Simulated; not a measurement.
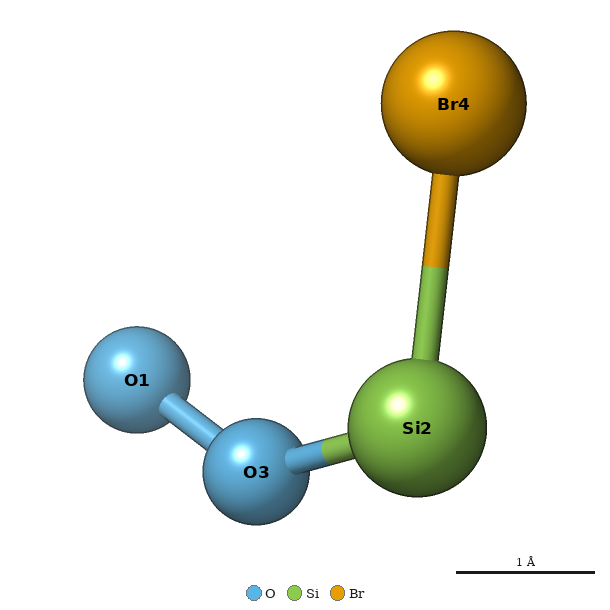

Orthographic view with a scale bar. State: charge −1, singlet. The geometry was computed by an optimisation with PBE0-D4/def2-TZVPD. No frequency run is at hand to confirm it as a minimum.

Give an XYZ file in the frame of the picture: x to the right, y up, z towards the viewer, origin at the mean of the atomic positions.

```xyz
4
SiBrO2
O   -1.30  -0.25  -1.16
Si   0.74  -0.60   0.72
O   -0.44  -0.92  -0.31
Br   1.00   1.76   0.74
```

The PBE0-D4/def2-TZVPD run behind this (4 atoms in its input) took 57 s (wall time) on 2 threads of Arm Neoverse V2. The host was shared with other jobs. The program was a development build.
